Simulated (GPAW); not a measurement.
# Ni K ELNES/XANES of a NiO2 monolayer from DFT, part 3 of 3

Aim: the polarisation-dependent near-edge structure of a NiO2 monolayer.

GPAW 26.7.0; X-ray absorption from dipole matrix elements to empty bands, plane-wave PAW PBE.

So far. Step 5 (Spectrum with XCH, Ni atom 1): Main maxima below 27 eV (height): 18.8 eV (3.18). A K edge sees empty p states. The first eV above the zero hold little dipole weight, as the lowest empty bands are of d character; the main edge, of 4p character, rises through 0.6 near 10 eV above the zero. Step 5 (Spectrum with XCH, Ni atom 1): The total-energy difference is 8360.20 eV.

## 7. Spectrum with XCH, O atom 8

The holes are 7.5 Å apart. The excited electron is kept in the cell, where it fills the lowest empty states and screens the hole. After the field has converged, empty bands are computed with the density fixed and the dipole matrix elements are summed.

The absorber has 3 Ni at 1.90 Å (pyramidal).

The input, xas.py:

```python
import numpy as np
from ase import Atoms
from ase.parallel import parprint, paropen
from gpaw import GPAW, PW, FermiDirac, Mixer, MixerDif, setup_paths
from gpaw.test import gen
setup_paths.insert(0, '.')
gen('O', name='fch1s', xcname='PBE', corehole=(1, 0, 1), write_xml=True)
from gpaw.mpi import world
world.barrier()

atoms = Atoms('Ni7O14',
    cell=[[-7.1, 2.45951215, 0],
     [1.42, -7.37853644, 0],
     [0, 0, 11.5]],
    scaled_positions=[[0, 0, 0.5],
     [0.4285714, 0.1428571, 0.5],
     [0.8571429, 0.2857143, 0.5],
     [0.2857143, 0.4285714, 0.5],
     [0.7142857, 0.5714286, 0.5],
     [0.1428571, 0.7142857, 0.5],
     [0.5714286, 0.8571429, 0.5],
     [0.7619048, 0.8095238, 0.5826087],
     [0.1904762, 0.952381, 0.5826087],
     [0.6190476, 0.0952381, 0.5826087],
     [0.047619, 0.2380952, 0.5826087],
     [0.4761905, 0.3809524, 0.5826087],
     [0.9047619, 0.5238095, 0.5826087],
     [0.3333333, 0.6666667, 0.5826087],
     [0.952381, 0.7619048, 0.4173913],
     [0.3809524, 0.9047619, 0.4173913],
     [0.8095238, 0.047619, 0.4173913],
     [0.2380952, 0.1904762, 0.4173913],
     [0.6666667, 0.3333333, 0.4173913],
     [0.0952381, 0.4761905, 0.4173913],
     [0.5238095, 0.6190476, 0.4173913]],
    pbc=True)
atoms.calc = calc = GPAW(legacy_gpaw=True, mode=PW(450, force_complex_dtype=True), xc='PBE', setups={7: 'fch1s'},
    kpts={'size': (3, 3, 1), 'gamma': True}, occupations=FermiDirac(0.04),
    charge=-1, mixer=Mixer(0.05, 8, 50), maxiter=150,
    convergence={'density': 0.0001, 'eigenstates': 1e-6}, txt='scf.txt')
energy = atoms.get_potential_energy() + calc.get_reference_energy()
ef = calc.get_fermi_level()
out = dict(energy=energy, fermi=ef, forces=atoms.get_forces().tolist())
parprint(f'all-electron energy {energy:.4f} eV, Fermi level {ef:.4f} eV')
ev = np.array([[calc.get_eigenvalues(k, s) for k in range(len(calc.get_ibz_k_points()))] for s in range(calc.get_number_of_spins())])
out['homo'], out['lumo'], out['counts'] = ev[ev < ef].max(), ev[ev > ef].min(), sorted(set((ev < ef).sum((0, 2)).tolist()))
out['filled'] = (ev[:, 0] < ef).sum(1).tolist()

from ase.units import Ha
from gpaw.xas import dipole_matrix_elements
nb = int(calc.get_number_of_electrons() / 2) + 193
top, nb = nb, nb + 8 + nb // 12
nscf = calc.fixed_density(kpts={'size': (3, 3, 1), 'gamma': True}, nbands=nb,
    convergence={'bands': top, 'eigenstates': 5e-3}, maxiter=60, txt='nscf.txt')
cell = atoms.cell.array
ops = [cell.T @ U.T @ np.linalg.inv(cell.T) for U in nscf.wfs.kd.symmetry.op_scc]
filled = [98]  # bands filled in the ground state, by spin
E = np.arange(-6, 28, 0.1)
fwhm = np.interp(E, [4, 25], [0.9, 3.5])
Y, X, zero, highest = 0, 0, 1e9, 1e9
for spin in range(nscf.get_number_of_spins()):
    wfs = nscf.wfs
    mine = wfs.bd.get_slice()  # this rank's bands
    A = dipole_matrix_elements(wfs.setups[7])
    eps = np.zeros((wfs.kd.nibzkpts, nb))
    d = np.zeros((3, A.shape[1], wfs.kd.nibzkpts, nb), complex)
    for kpt in wfs.kpt_u:
        if kpt.s == spin and 7 in kpt.P_ani:
            eps[kpt.k, mine] = kpt.eps_n * Ha
            d[:, :, kpt.k, mine] = (kpt.weight * wfs.nspins / 2) ** 0.5 * np.inner(A, kpt.P_ani[7])
    world.sum(eps)
    world.sum(d)
    T = np.einsum('amkn,bmkn->abkn', d, d.conj()).real
    T = sum(np.einsum('ai,ijkn,bj->abkn', R, T, R) for R in ops) / len(ops)
    empty = np.ones_like(eps, bool) & (np.arange(nb) >= filled[spin])
    zero, highest = min(zero, eps[empty].min()), min(highest, eps[:, top - 1].min())
    lines = [(eps, T, empty)] if spin == 0 else lines + [(eps, T, empty)]
for eps, T, empty in lines:
    f = np.einsum('aakn->akn', T).reshape(3, -1)
    x = eps.ravel() - zero
    w = np.interp(x, E, fwhm) / 2.35482
    g = np.exp(-0.5 * ((E[:, None] - x) / w) ** 2) / (w * (2 * np.pi) ** 0.5)
    Y = Y + (f * empty.ravel()) @ g.T
    X = X + (f * ~empty.ravel()) @ g.T
out.update(E=E.round(2).tolist(), xas=Y.tolist(), xes=X.tolist(), zero=zero, valid=highest - zero, nk=len(eps), nb=nb)
for i in range(0, len(E), 10):
    parprint(f'{E[i]:7.2f}', *(f'{v:10.3e}' for v in Y[:, i]))
import json
with paropen('out.json', 'w') as f:
    json.dump(out, f)
```

Launch:

```bash
$ OMP_NUM_THREADS=1 mpirun -n 4 gpaw python xas.py
```

Numbers of over 12 decimals in the logs are rounded to 6 here.

The log of the run:

```text
Input parameters:
  charge: -1
  convergence: {density: 0.0001,
                eigenstates: 1e-06}
  kpts: {gamma: True,
         size: (3, 3, 1)}
  maxiter: 150
  mixer: {backend: pulay,
          beta: 0.05,
          method: separate,
          nmaxold: 8,
          weight: 50}
  mode: {ecut: 450.000000,
         force_complex_dtype: True,
         name: pw}
  occupations: {fixmagmom: False,
[...]
*p    :    -0.062351
*d    :     0.000000
--------------------------------

Diagonalizing with gridspacing h=0.050

state   all-electron     PAW
-------------------------------
2s:      -1.608483    -1.609927
2p:      -1.062351    -1.068630
*d:                   -0.061610
*f:                   -0.013338
-------------------------------
all-electron energy -317734.7880 eV, Fermi level -2.5071 eV
[...]
26.00  2.448e-05  2.448e-05  4.164e-05
  27.00  2.394e-05  2.393e-05  3.867e-05
[key lines of the parts left out:]
Converged after 22 iterations.
Dipole moment: (-0.129508, -0.142718, 0.061051) |e|*Ang
Free energy:   -141.701999
Fermi level: -2.50707
```

The job ended after 5 min (4 MPI ranks of Arm Neoverse V1, shared host; peak memory 0.61 GiB; 20 min of CPU time).

The O K spectrum, O atom 8, excited-electron core hole (neutral cell) (energy from the bottom of the conduction band, which holds the excited electron; intensity scaled to a mean of 1 over the first 20 eV):

| E (eV) | isotropic | ε ∥ x | ε ∥ z |
| --- | --- | --- | --- |
| -2.0 | 0.00 | 0.00 | 0.00 |
| -0.5 | 1.02 | 0.82 | 1.42 |
| 1.0 | 1.39 | 1.93 | 0.32 |
| 2.5 | 0.00 | 0.00 | 0.00 |
| 4.0 | 0.00 | 0.00 | 0.00 |
| 5.5 | 0.01 | 0.01 | 0.00 |
| 7.0 | 0.21 | 0.15 | 0.33 |
| 8.5 | 0.53 | 0.55 | 0.50 |
| 10.0 | 1.30 | 1.40 | 1.10 |
| 11.5 | 2.31 | 2.62 | 1.69 |
| 13.0 | 2.00 | 2.45 | 1.12 |
| 14.5 | 1.71 | 1.83 | 1.46 |
| 16.0 | 1.21 | 0.99 | 1.66 |
| 17.5 | 0.80 | 0.59 | 1.21 |
| 19.0 | 0.71 | 0.66 | 0.79 |
| 20.5 | 0.59 | 0.50 | 0.77 |
| 22.0 | 0.55 | 0.43 | 0.78 |
| 23.5 | 0.55 | 0.45 | 0.74 |
| 25.0 | 0.54 | 0.44 | 0.74 |
| 26.5 | 0.51 | 0.42 | 0.70 |

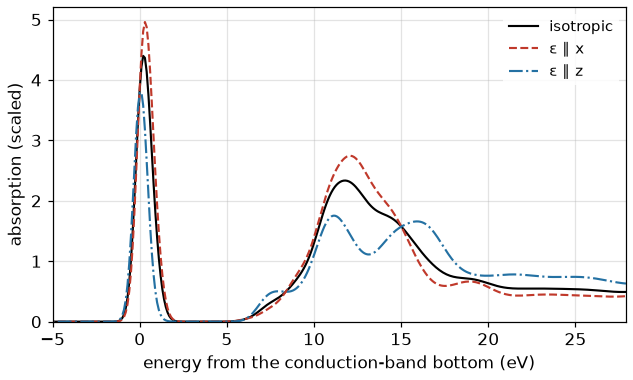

The O K edge, O atom 8, excited-electron core hole (neutral cell): main maxima at 0.2 and 11.8 eV.

Main maxima below 24 eV (height): 0.2 eV (4.40) and 11.8 eV (2.34). A K edge sees empty p states; the first features are O p mixed into the empty d states of the Ni neighbours, and the broad ones above probably into the cations' higher empty bands.

The total-energy difference is 538.08 eV. One term is added: -8.91 eV, since the hole is spin-paired here and a spin-polarised one costs that much less in the free atom (computed apart). The photon energy is then 529.17 eV. The functional leaves an error of a few eV in such absolute values.

## 8. Results

```
absorber and edge                               : Ni K, atom 1 of the ground-state input (counted from 1)
surroundings                                    : 6 O at 1.90 Å (distorted octahedral)
highest intensity below 24 eV                   : 18.8 eV above the zero, height 3.18
photon energy of the zero, with the added terms : 8331.3 eV (raw 8360.2 eV; uncertain by a few eV)
```

The Ni K edge of atom 1, with 6 O at 1.90 Å (distorted octahedral), has its highest intensity of the first 24 eV at 18.8 eV above the zero, near 8350 eV in photon energy (uncertain by a few eV), 3.2 times the mean level of the first 20 eV (Gaussian full width 1.44 eV up to 4 eV, rising linearly to 3.5 eV at 25 eV). At the Ni K edge of atom 1 polarisation matters most near 19.1 eV, where the curves differ by 2.5 on this scale. The run has no spin polarisation, although Ni can carry a moment. Quadrupole 1s→3d transitions, which feed the pre-edge, are not in the dipole spectrum. Some eV above the zero the states pass the vacuum level, and features normal to the sheet may then be states of the box. The mesh is coarse (0.32 Å⁻¹ between points), so small maxima may be mesh ripples. Lifetime broadening is put in by hand, and intensities beyond about 20 eV depend on it and on the partial waves.

[Banner, clock and machine lines of the logs are left out without a mark of their own.]

[Logs are printed without paths, hosts, clocks, repeated set-up lines and the standing remarks that a program may print on its own settings, such as how far it seeks lower states.]

[Hosts, paths, dates, database ids (printed as entryN), source tags and the programs' standing remarks are cut or masked in the printed files.]

[Lists of maxima count a maximum above −3 eV only where it reaches 4 % of the highest in the window and stands out from its surroundings by 2 % of it (1.5 % where it reaches 55 %); shoulders and weaker maxima are passed over, and of the rest the first, up to two pre-edge ones and the few strongest are named.]
